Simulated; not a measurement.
## Single-point calculation of GaN

System: GaN (slab, 4 atoms in the cell).
Method: DFT, PBE, all-electron LAPW, scalar-relativistic.

It belongs to a series of runs on one base structure; here: no images along the normal, LAPW.

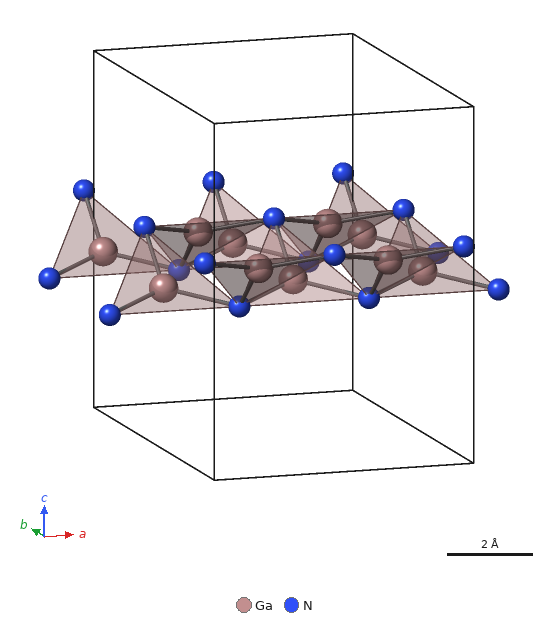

The structure as given in the input (polyhedral view of the 2 × 2 repeat of the cell, with the vacuum cut short, seen slightly off an axis; polyhedra are completed across the faces of the cell).

**The input**
```yaml
crystal:
  lattice:
    - [3.2162655414, 0.0, 0.0]
    - [0.0, 4.5484863488, 0.0]
    - [0.0, 0.0, 17.6081]
  atoms:
    - { symbol: Ga, position: [0.0, 0.8412114611, 0.4770803343] }
    - { symbol: "N", position: [0.5, 0.658779461, 0.4552157249] }
    - { symbol: Ga, position: [0.5, 0.3412131467, 0.5229194796] }
    - { symbol: "N", position: [0.0, 0.1587959312, 0.5447844611] }
  periodic: [true, true, false]
kpoints:
  mp_grid: { grid: [8, 6, 1] }
scf:
  occupations: { method: fermi_dirac, width: 0.02 }
hamiltonian:
  xc: pbe
  pseudopotentials: { kind: all_electron, lapw: { basis_error: 0.001 } }
output:
  forces: true
  stress: true
  eigenvalues: true
```

Command:
```bash
dft run input.yaml --threads 1 --pin off --max-ram 3584MiB --backend cpu --events-out ev --progress --plain --runs-dir out
```

**What the program printed**
```
Warning: crystal.periodic: the lattice vector that does not repeat stood 0.000° off the slab's normal, 17.608 Å along it as the deck builds it. The run solves the slab on a vector along the normal, 26.954 Å long, with every atom where it was (on the deck's vector they left 16.03 Å outside them, and the widest stretch free of ions among them is 0.81 Å). A fractional position that the run reports is one of the run's cell, which starts as this one, and not of the deck's: it goes into a deck with that cell's vectors. The slab on that cell runs as it stands in a deck that lists each atom with its symbol and moment, types crystal.periodic and leaves out crystal.checkpoint, crystal.saddle_side, crystal.structure_sha256, crystal.space_group, crystal.setting, crystal.reduce_to_primitive, crystal.supercell, crystal.defects and each atom's wyckoff. Where those keys changed the vectors of the plane, lay the indices of each lattice_plane and lattice_line anew on these rows. Along the normal they count this vector already. An outside_sphere can name other atoms there (type this run's as sites). In the order of the run's atom list the slab is: crystal.lattice: [[3.2162655414, 0.0, 0.0], [0.0, 4.5484863488, 0.0], [0.0, 0.0, 26.95427052776644]]; position: [0.0, 0.8412114611, 0.3116566714626624]; position: [0.49999999999999994, 0.658779461, 0.2973734346605555]; position: [0.49999999999999994, 0.3412131467, 0.3416014719915979]; position: [0.0, 0.1587959312, 0.35588495187110525];
Warning: the atoms were moved onto the symmetric positions of the space group found under crystal.symmetry.tolerance 1.0e-5 (fractional; no operation is sought that the atoms, as they stand in a round, miss by more than twice it, and no atom is moved by as much as it), and the run uses the moved positions. Before a round's move an operation carried an atom to 7.50e-5 Å from where it should land, the largest such distance. Atom 1 (counting from 0) moved farthest, by 3.75e-5 Å; the longest move in fractions of the cell, of whichever atom, is 0.82 of the tolerance, in 1 round. To run the atoms as typed, lower crystal.symmetry.tolerance until the operations that they miss are no longer found, or set crystal.symmetry.detect: false (a key that needs symmetry detection or time reversal refuses this as the deck is read). The cell that the run holds for the slab and the positions used, fractions of it, in the order of the run's atom list, to be typed as slab_cell_height_set says: crystal.lattice: [[3.2162655414, 0.0, 0.0], [0.0, 4.5484863488, 0.0], [0.0, 0.0, 26.95427052776644]]; position: [0.0, 0.8412123039, 0.3116567322320125]; position: [0.49999999999999994, 0.6587876961, 0.2973733738912054]; position: [0.49999999999999994, 0.3412123039, 0.341601532760948]; position: [0.0, 0.15878769610000001, 0.35588489110175514];
crystal.periodic: the lattice vector that does not repeat stood 0.000° off the slab's normal, 17.608 Å along it as the deck builds it. The run solves the slab on a vector along the normal, 26.954 Å long, with every atom where it was (on the deck's vector they left 16.03 Å outside them, and the widest stretch free of ions among them is 0.81 Å). A fractional position that the run reports is one of the run's cell, which starts as this one, and not of the deck's: it goes into a deck with that cell's vectors. The slab on that cell runs as it stands in a deck that lists each atom with its symbol and moment, types crystal.periodic and leaves out crystal.checkpoint, crystal.saddle_side, crystal.structure_sha256, crystal.space_group, crystal.setting, crystal.reduce_to_primitive, crystal.supercell, crystal.defects and each atom's wyckoff. Where those keys changed the vectors of the plane, lay the indices of each lattice_plane and lattice_line anew on these rows. Along the normal they count this vector already. An outside_sphere can name other atoms there (type this run's as sites). In the order of the run's atom list the slab is: crystal.lattice: [[3.2162655414, 0.0, 0.0], [0.0, 4.5484863488, 0.0], [0.0, 0.0, 26.95427052776644]]; position: [0.0, 0.8412114611, 0.3116566714626624]; position: [0.49999999999999994, 0.658779461, 0.2973734346605555]; position: [0.49999999999999994, 0.3412131467, 0.3416014719915979]; position: [0.0, 0.1587959312, 0.35588495187110525];
LAPW: plane waves up to 11.133 Å⁻¹, error target 1.0e-3 eV per atom; small_component_spin mean_spin; N in spheres of 0.807 Å, 7 of its electrons in bands, Dirac shells []; Ga in spheres of 1.043 Å, 21 of its electrons in bands, Dirac shells [] (how accurate: hamiltonian.pseudopotentials.lapw.basis_error, Limitations)
Engine: dft, x86_64-unknown-linux-gnu
Pseudopotentials: kind: all_electron
Pseudopotential: Ga, LAPW, valence charge 21, lapw/all_electron/scalar/gaussian/Ga, Koelling and Harmon's equation, gaussian nucleus
Pseudopotential: N, LAPW, valence charge 7, lapw/all_electron/scalar/gaussian/N, Koelling and Harmon's equation, gaussian nucleus
Functional definition: PBE
  parameter kappa = 0.804
  parameter beta = 0.06672455060314922
  exchange = pbe_x(kappa = kappa, mu = beta*pi^2/3)
  correlation = pbe_c(beta = beta)
Error: memory limit exceeded: the `scf loop` phase needs 3.84 GiB against the run's memory maximum of 3.50 GiB; largest carriers: full-potential basis 2.99 GiB, unmodelled-tail allowance 0.28 GiB, full-potential band sums 0.20 GiB, density mixer 0.11 GiB, wavefunctions 0.10 GiB; a smaller basis.ecutwfc or, where none is typed, a larger hamiltonian.pseudopotentials.lapw.basis_error lowers the `full-potential` rows, and so do fewer k-points and bands; a spill directory would not be enough: with 20 of 20 wavefunction blocks spilled the largest phase would still need 3.75 GiB
with nothing else changed it takes a maximum of at least 3.84 GiB, with nothing to spare, and 4.23 GiB leaves up to a tenth: --max-ram 4.23GiB where that set the maximum, else more of the term that did, and with no share typed, where 4.23 GiB is over 0.88 of the host's memory or its container's limit, a share of 0.88 or more that holds the maximum too (--max-ram-frac F), where one does; The budget is ten elevenths of this run's memory maximum, which was set by `override`, `--max-ram`. Only more of that lifts it, as far as the next of its terms, where there is one: `probe`, the memory found free on the host or within its container's limit (plus what this process already holds); `hard-limit-fraction`, `--max-ram-frac`'s share of the host's memory or its container's limit, at most the whole. Or run on fewer --threads (every phase holds memory for each worker), or reduce the deck (k-points, bands, cutoff, basis.xc_grid; a resume cannot: its deck is fixed); --dry-run prints the memory plan (there is none under scf.eigensolver.kind: dense, nor of a phonons: deck that is refused for the q-mesh of its integrals; under relax.cell it leaves out what runs after the relaxation; the manual's page Python interface lists what else it leaves out, under The engine at run.memory_plan())
```

**Outcome**

| quantity | value |
| --- | --- |
| outcome | refused by the program |
| hardware | 1 thread of Intel Xeon @ 2.50GHz (Skylake/Cascade Lake), 32 GiB of memory available, shared host |

The program refused the input: “memory limit exceeded: the `scf loop` phase needs 3.84 GiB against the run's memory maximum of 3.50 GiB; largest carriers: full-potential basis 2.99 GiB, unmodelled-tail allowance 0.28 GiB, full-potential band sums 0.20 GiB, density mixer 0.11 GiB, wavefunctions 0.10 GiB …”

Time and hardware: the run behind this (4 atoms in its input) lasted 0.98 s of wall time on one thread of Intel Xeon Platinum 8259CL (Skylake/Cascade Lake). The machine was shared, so the time is rough. The program was a development build.
